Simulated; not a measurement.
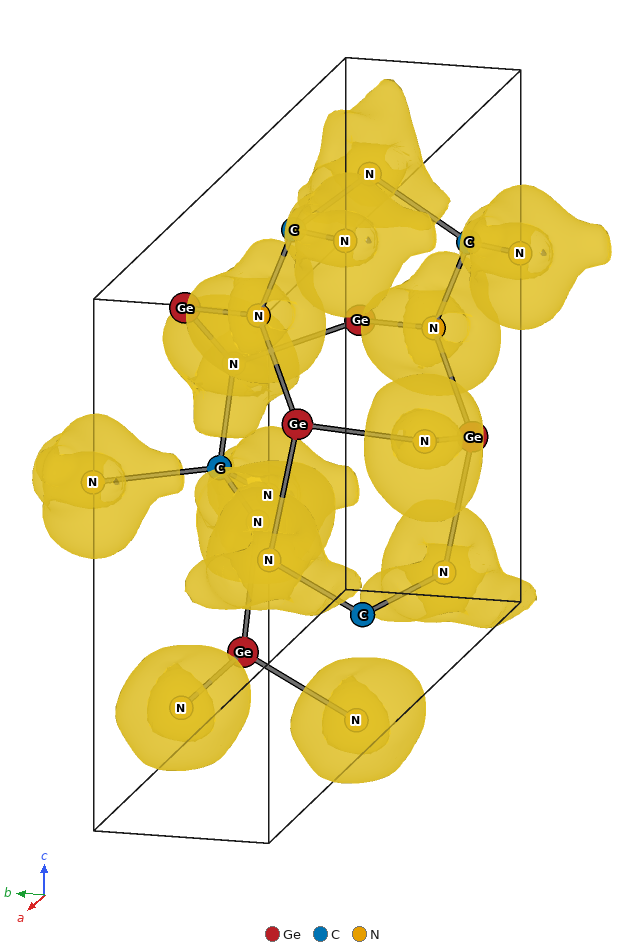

Figure 1: Ge3C3N8. Isosurface of the electron localisation function at 0.7 (yellow), seen at an oblique angle. Core shells and regions of very low density are left out. Sticks mark near contacts.

Space group Pm; a cell that goes back to a database of computed crystals (as listed there, or changed since), not necessarily the ambient phase; started from the beta-nitride host prototype, which need not be the ambient phase.

Method: DFT, PBE, plane waves, PAW.

In a PAW calculation such maps are meaningful between the atoms, not at the nuclei.

What do the ELF domains correspond to?

Answer. The ELF exceeds this value in five regions on N in which the atom's valence shell and bonds are merged and three regions wrapped around N (the valence shell of each), counted in one cell of 14 atoms. Regions shared between cells count once. Profiles from the grid: C–N (1.29 Å): the ELF peaks at about 0.90 between the atoms (inside overlapping PAW spheres, so only a guide), as expected for localised, covalent bonding. Ge–N (1.77 Å): the ELF peaks at about 0.85 in the valence shell of N, 0.6 Å from its nucleus, and is about 0.65 at the midpoint.

The PBE relaxation behind this (14 atoms in its input) took 86 s of wall time on one NVIDIA H100 GPU, with 2 threads of AMD EPYC 7R13 (Zen 3). The machine was shared, so the time is rough. The program was a development build.
